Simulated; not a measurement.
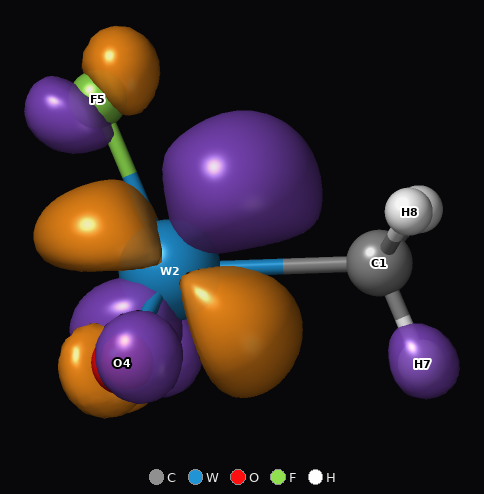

The picture shows: CH3FO2W. The LUMO at ±0.15 Å⁻³ᐟ² (orange and purple are the two phases), seen at a tilt.

Geometry: PBE0-D4/def2-TZVP; core potentials replace the inner electrons of W.

The calculation used an electronic-structure code, RKS PBE0-D4/def2-TZVPP.

```xyz
8

C    -0.9138   -0.2722    0.5505
W     0.8282    0.2565   -0.4979
O     2.0737   -0.5998    0.2752
O     0.6112   -0.3943   -2.0509
F     1.0703    2.1007   -0.4873
H    -0.8304    0.0635    1.5885
H    -1.0588   -1.3544    0.5439
H    -1.7805    0.1999    0.0781
```

**Where does this orbital lie, and at what energy?**

It lies mainly on W2 (about 65 %), F5 (about 10 %), O4 (about 10 %), O3 (about 10 %) and C1 (about 5 %). Its energy is −2.45 eV.

Cost: the PBE0-D4/def2-TZVPP single point behind this (8 atoms in its input) took 1.7 s of wall time on 4 threads of Intel Xeon Platinum 8488C. The host was shared, and the program was a development build.
